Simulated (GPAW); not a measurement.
# What passes: alkanedithiol-5 between two Cu chains

The transmission of alkanedithiol-5 between two Cu chains, at zero bias (PBE in GPAW). The grey steps count the channels that the perfect lead has open at each energy, the most that could pass. Where they leave the plot they lie above its upper end. The atoms stand where they were built, without relaxation. Both spins are treated alike.

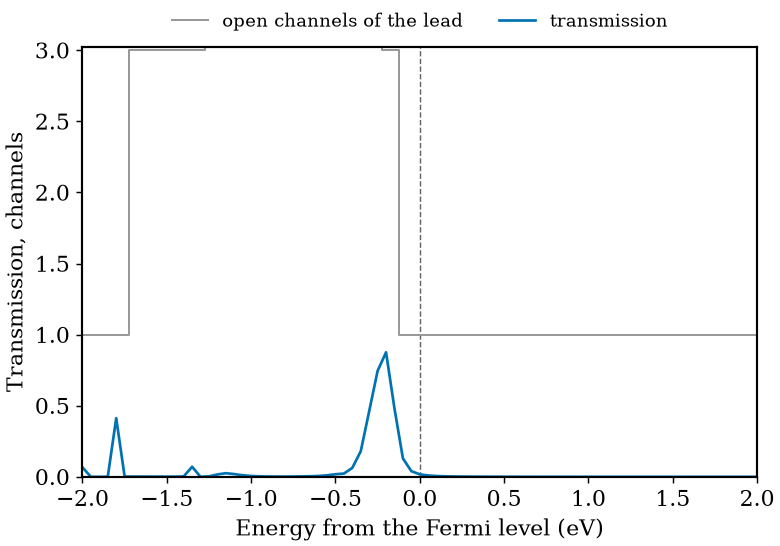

At the Fermi level the lead offers one channel for each spin, of which 0.0177 gets through. That makes a conductance of 0.0177 G₀ (G₀ = 2e²/h) at low temperature; averaged over the energies that count at 77 K it is 0.0183 G₀. Semilocal functionals put molecular levels too close to the Fermi level, which as a rule makes such conductances too large.

Unless a measurement is named, the values are calculated.

Measured cost: 3.3 min on 2 threads of Intel Xeon Platinum 8259CL at 2.50GHz (Skylake/Cascade Lake), shared host (GPAW, transmission, PBE, LCAO, Cu10H10C5S2, 27 atoms, k-mesh 1×1×3, basis szp(dzp), transverse mesh 1×1).
